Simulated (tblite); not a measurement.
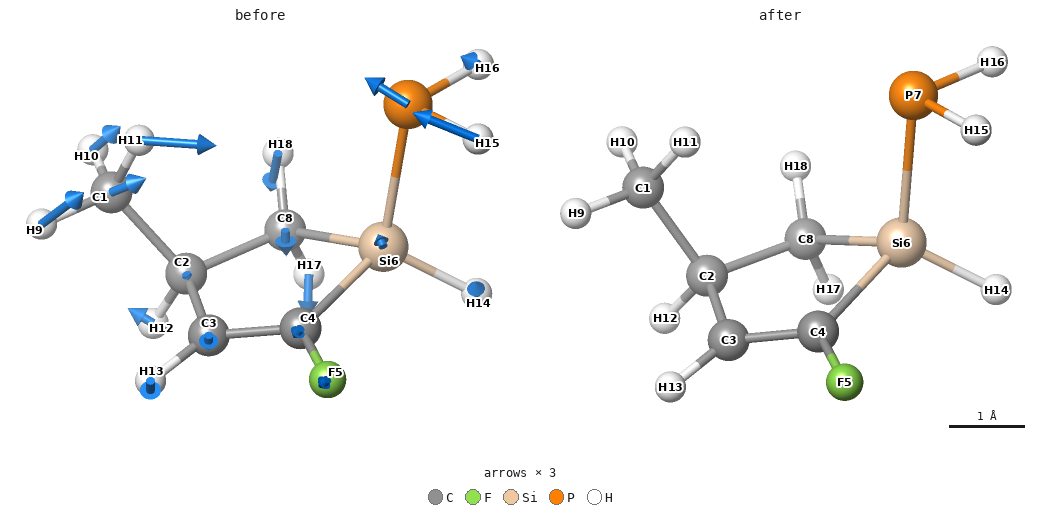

The structure of C$_{5}$H$_{10}$FPSi before (left) and after (right) a relaxation, at one scale. The blue arrows give the displacements, 3 times their true length.

Style: ball-and-stick. Shown at a tilt.

These are results of GFN2-xTB geometry optimisation, gas phase in tblite 0.8.0, not measurements. 

What changed between the two?

The largest move after the best rigid fit is that of H11, 0.36 Å. By element the largest moves are H 0.36 Å, P 0.23 Å, C 0.20 Å, Si 0.07 Å, F 0.07 Å. Some distances before and after: C4–Si6 1.827 → 1.889 Å, C2–C3 1.540 → 1.499 Å, Si6–P7 2.211 → 2.245 Å, P7–H15 1.410 → 1.385 Å. Bond angles that change, for instance: C4–Si6–H14 115.7° → 111.7°, Si6–P7–H15 97.7° → 94.7°, C2–C1–H11 112.6° → 109.6°. The energy falls by 0.147 eV in 94 geometry steps.

Run time: the GFN2-xTB geometry optimisation behind this (18 atoms in its input) took 0.8 s of wall time on one thread of Arm Neoverse V1, with a peak memory of 0.18 GiB. The host was shared, so the time is rough.
